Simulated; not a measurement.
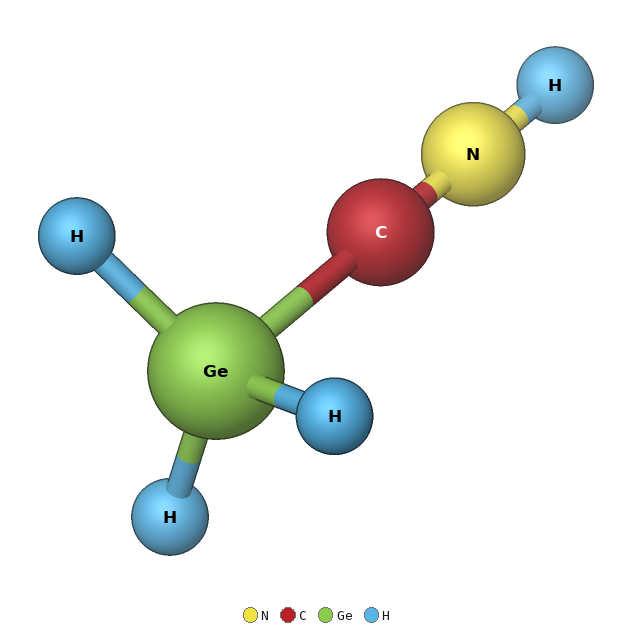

State: charge +1, singlet. The computed structure is the end point of a PBE0-D4/def2-TZVP optimisation. No frequency run is at hand to confirm it as a minimum. Level of theory: RKS PBE0-D4/def2-TZVPP.

**Estimate the dispersion correction.**

−6.8 kJ/mol.

**What is the HOMO energy (Kohn–Sham orbital)?**

−15.38 eV.

**Estimate the LUMO energy (Kohn–Sham orbital).**

−6.74 eV.

Timing: the PBE0-D4/def2-TZVPP run behind this (7 atoms in its input) took 1.6 s (wall time) on 2 threads of Arm Neoverse V2. The host was shared with other jobs. The program was a development build.
